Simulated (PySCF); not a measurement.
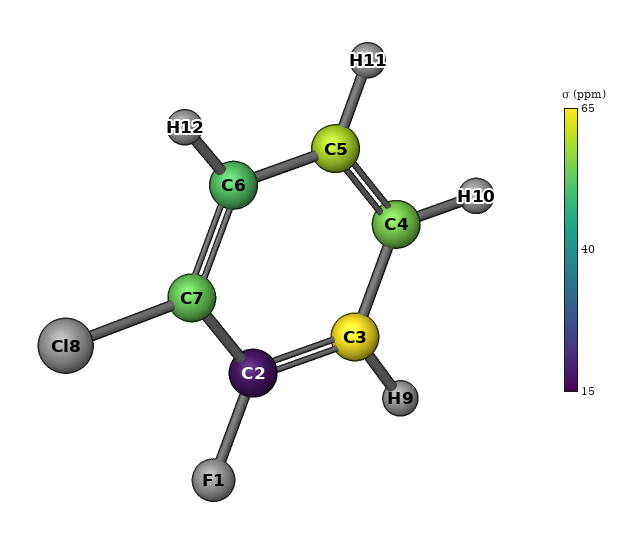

Atoms are coloured by their isotropic NMR shieldings (C only, the others grey). Computed geometry: PBE0-D3(BJ)/def2-SVP optimisation. No frequency run is at hand to confirm it as a minimum. Level of theory: GIAO PBE0/pcSseg-0 NMR shielding, non-relativistic, gas phase (PySCF 2.14.0).

Q: Which C atom is the most shielded (lowest chemical shift)?

A: C3 (64.8 ppm).

Q: Which C atom is the least shielded (highest chemical shift)?

A: C2 (18.0 ppm).

Q: How wide is the range of C shifts?

A: 46.8 ppm.

List the isotropic NMR shieldings of the C atoms.

```csv
atom,σ (ppm)
C2,18.0
C3,64.8
C4,55.1
C5,59.4
C6,51.9
C7,53.8
```

The PBE0/pcSseg-0 NMR shielding run behind this (12 atoms in its input) took 6.9 s on one thread (processor not recorded).
